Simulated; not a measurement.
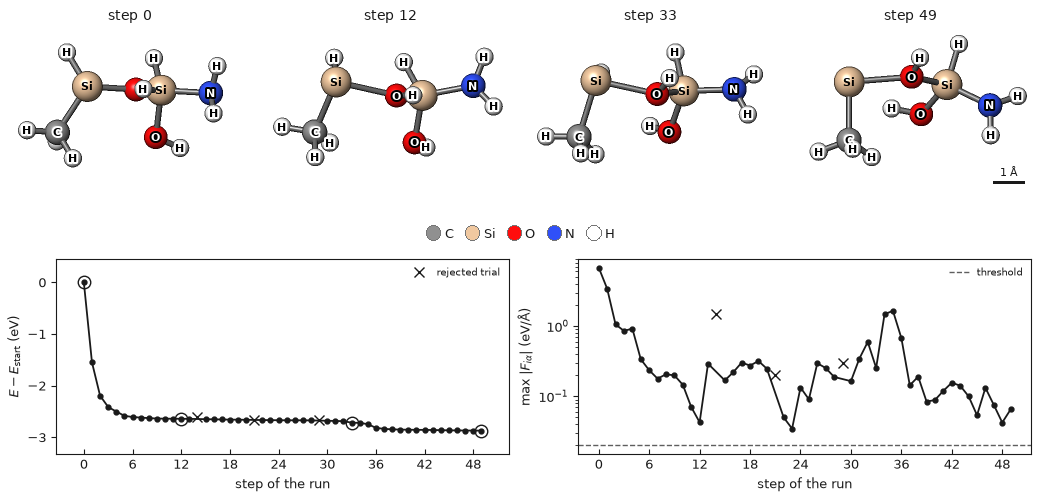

Frames of a relaxation of CH9NO2Si2, marked on the history of the run. Style: ball-and-stick. Shown at a tilt.

The run was meant to prepare an end point of a later path (hydrogen shift) calculation, from a guessed geometry; whether the relaxed structure still is that end point isn't judged here.

Method: RKS PBE/6-31G* in the program.

Input file:
```yaml
crystal:
  periodic: [false, false, false]
  atoms:
    - { symbol: C, position_ang: [-0.5568, -1.8576, 1.6112] }
    - { symbol: Si, position_ang: [0.6981, -1.5163, 0.3286] }
    - { symbol: O, position_ang: [0.3683, -0.2071, -0.6589] }
    - { symbol: Si, position_ang: [0.3688, 1.4308, -0.5252] }
    - { symbol: "N", position_ang: [-0.0822, 1.9512, -2.0869] }
    - { symbol: O, position_ang: [-1.0157, 1.8978, 0.3492] }
    - { symbol: H, position_ang: [-0.3457, -2.6925, 2.2076] }
    - { symbol: H, position_ang: [-1.542, -1.9606, 1.1246] }
    - { symbol: H, position_ang: [-0.6975, -0.9433, 2.321] }
    - { symbol: H, position_ang: [0.22047, -0.8544, -1.39324] }
    - { symbol: H, position_ang: [2.0029, -1.3153, 1.0155] }
    - { symbol: H, position_ang: [1.5562, 2.0648, -0.0429] }
    - { symbol: H, position_ang: [-0.8481, 1.3594, -2.4476] }
    - { symbol: H, position_ang: [0.7016, 1.8049, -2.6416] }
    - { symbol: H, position_ang: [-1.4616, 2.6446, -0.0147] }
basis:
  gaussian: { orbitals: "6-31G*" }
hamiltonian:
  xc: pbe
relax:
  f_tol: 0.02
  max_steps: 50
```

Command:
```bash
dft run input.yaml --threads 2 --pin off --max-ram 3072MiB --backend cpu --events-out ev --progress --plain --runs-dir out
```

What happens along the run?

Answer. The relaxation stopped without meeting its thresholds, so the last structure isn't shown to be converged. It used up its limit of 50 steps. Over 46 accepted moves (49 points after the start) the energy falls by 2.869 eV. Largest force component: 6.8 eV/Å at the start, 0.065 eV/Å at the end. The line search rejected the trial steps at points 14, 21, 29 of the run, counted from 0. The atom that moves furthest after the best rigid fit is H15 (2.62 Å). Largest moves by element: H 2.62 Å, O 0.90 Å, Si 0.75 Å, N 0.55 Å, C 0.48 Å. Among the contacts that change: Si2–H10 1.906 → 2.561 Å, Si2–O3 1.673 → 2.064 Å, Si2–Si4 3.086 → 3.458 Å, C1–Si2 1.827 → 1.938 Å. Bond angles that change, for instance: Si2–O3–H10 87.5° → 109.4°, O3–Si2–H11 109.9° → 89.1°, C1–Si2–O3 115.2° → 94.8°. The run took 3.3 min on 2 threads of AMD EPYC 7R43 64-Core Processor (Zen 3) (shared host), peak memory 0.18 GiB. From step 0 to 12: H13 moves most (0.85 Å), energy −2.640 eV. From step 12 to 33: H15 moves most (1.43 Å), energy −0.075 eV. From step 33 to 49: H15 moves most (0.98 Å), energy −0.155 eV.

```json
{"step": "0", "E − E(0), eV": "0.0000", "largest force component, eV/Å": "6.7956", "note": ""}
{"step": "1", "E − E(0), eV": "-1.5469", "largest force component, eV/Å": "3.4076", "note": ""}
{"step": "2", "E − E(0), eV": "-2.1928", "largest force component, eV/Å": "1.0562", "note": ""}
{"step": "3", "E − E(0), eV": "-2.4118", "largest force component, eV/Å": "0.8556", "note": ""}
{"step": "4", "E − E(0), eV": "-2.5000", "largest force component, eV/Å": "0.9201", "note": ""}
{"step": "5", "E − E(0), eV": "-2.5821", "largest force component, eV/Å": "0.3373", "note": ""}
{"step": "6", "E − E(0), eV": "-2.6055", "largest force component, eV/Å": "0.2355", "note": ""}
{"step": "7", "E − E(0), eV": "-2.6165", "largest force component, eV/Å": "0.1786", "note": ""}
{"step": "8", "E − E(0), eV": "-2.6267", "largest force component, eV/Å": "0.2062", "note": ""}
{"step": "9", "E − E(0), eV": "-2.6348", "largest force component, eV/Å": "0.1989", "note": ""}
{"step": "10", "E − E(0), eV": "-2.6377", "largest force component, eV/Å": "0.1461", "note": ""}
{"step": "12", "E − E(0), eV": "-2.6399", "largest force component, eV/Å": "0.0427", "note": ""}
{"step": "14", "E − E(0), eV": "-2.6006", "largest force component, eV/Å": "1.4694", "note": "rejected"}
{"step": "16", "E − E(0), eV": "-2.6503", "largest force component, eV/Å": "0.2203", "note": ""}
{"step": "18", "E − E(0), eV": "-2.6561", "largest force component, eV/Å": "0.2742", "note": ""}
{"step": "20", "E − E(0), eV": "-2.6601", "largest force component, eV/Å": "0.2472", "note": ""}
{"step": "22", "E − E(0), eV": "-2.6645", "largest force component, eV/Å": "0.0500", "note": ""}
{"step": "24", "E − E(0), eV": "-2.6678", "largest force component, eV/Å": "0.1336", "note": ""}
{"step": "26", "E − E(0), eV": "-2.6693", "largest force component, eV/Å": "0.2958", "note": ""}
{"step": "28", "E − E(0), eV": "-2.6711", "largest force component, eV/Å": "0.1889", "note": ""}
{"step": "31", "E − E(0), eV": "-2.6815", "largest force component, eV/Å": "0.3439", "note": ""}
{"step": "33", "E − E(0), eV": "-2.7144", "largest force component, eV/Å": "0.2540", "note": ""}
{"step": "35", "E − E(0), eV": "-2.7429", "largest force component, eV/Å": "1.6468", "note": ""}
{"step": "37", "E − E(0), eV": "-2.8352", "largest force component, eV/Å": "0.1437", "note": ""}
{"step": "39", "E − E(0), eV": "-2.8490", "largest force component, eV/Å": "0.0840", "note": ""}
{"step": "41", "E − E(0), eV": "-2.8543", "largest force component, eV/Å": "0.1198", "note": ""}
{"step": "43", "E − E(0), eV": "-2.8579", "largest force component, eV/Å": "0.1416", "note": ""}
{"step": "45", "E − E(0), eV": "-2.8637", "largest force component, eV/Å": "0.0538", "note": ""}
{"step": "47", "E − E(0), eV": "-2.8671", "largest force component, eV/Å": "0.0753", "note": ""}
{"step": "49", "E − E(0), eV": "-2.8691", "largest force component, eV/Å": "0.0652", "note": ""}
```
